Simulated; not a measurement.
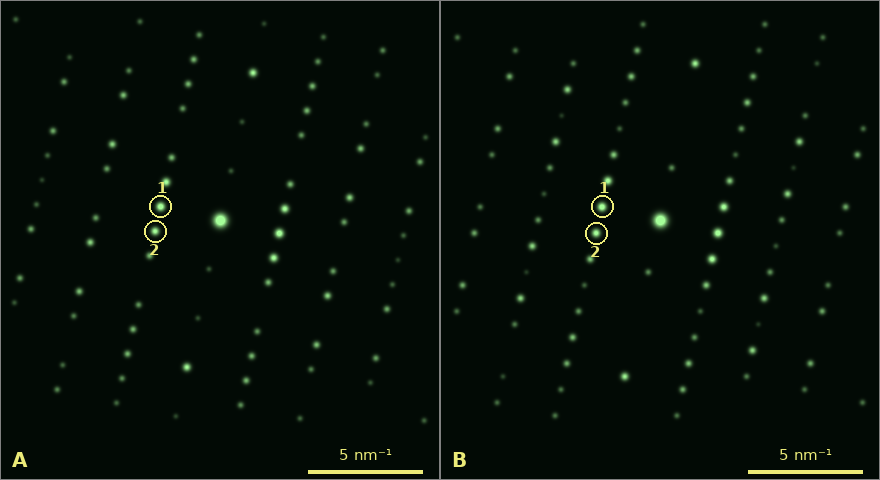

Kinematic electron diffraction patterns (120 kV, B = 0.5 Å², same scale) along [101] of the run's own cell, for the start and the end of one relaxation of Sr2I with DFT PBE, scalar-relativistic, plane waves, PAW. k mesh 6×6×8. The start is a generated model structure, and the relaxation ends in the nearest stationary point of its symmetry, not necessarily the ground state. Spot 1 is -1 0 1 and spot 2 is -1 -1 1 in both.

Start structure:

```yaml
crystal:
  lattice:
    - [7.79373, 0.00000, 0.00000]
    - [0.00000, 8.46352, 0.00000]
    - [0.00000, 0.00000, 4.36412]
  atoms:
    - { symbol: Sr, position: [0.29653, 0.84354, 0.50000] }
    - { symbol: Sr, position: [0.79653, 0.65646, 0.00000] }
    - { symbol: Sr, position: [0.70347, 0.15646, 0.50000] }
    - { symbol: Sr, position: [0.20347, 0.34354, 0.00000] }
    - { symbol: I, position: [0.50000, 0.50000, 0.50000] }
    - { symbol: I, position: [0.00000, 0.00000, 0.00000] }
```

**Which pattern belongs to the start structure, and which to the relaxed one?**

B is the start: its cell gives d(1) = 3.808 Å, d(2) = 3.473 Å and an angle of 24.2°. A is the relaxed structure, with d(1) = 3.721 Å (-2.3 %), d(2) = 3.439 Å (-1.0 %) and 22.5°.

**Name reflections whose intensity changes strongly on relaxation.**

1 3 -1 fades out of sight.

**What did the relaxation do to the structure and the energy?**

The volume changed by +1.1 % to 48.52 Å³ an atom; with the mean shift removed, the atoms moved by up to 0.11 Å relative to the cell; the space group stayed Pnnm (No. 58); the free energy fell by 4.9 meV an atom. Relaxed cell: a = 7.571 Å, b = 8.999 Å, c = 4.273 Å, α = 90.00°, β = 90.00°, γ = 90.00°.

The PBE cell relaxation behind this (6 atoms in its input) took 11 min of wall time on one thread of Arm Neoverse V1, with a peak memory of 0.94 GiB. Launch command: `dft run input.yaml --threads 1 --pin off --max-ram 2560MiB --backend cpu --events-out ev --progress --plain --runs-dir out`. The host was shared, so the time is rough. The program was a development build.
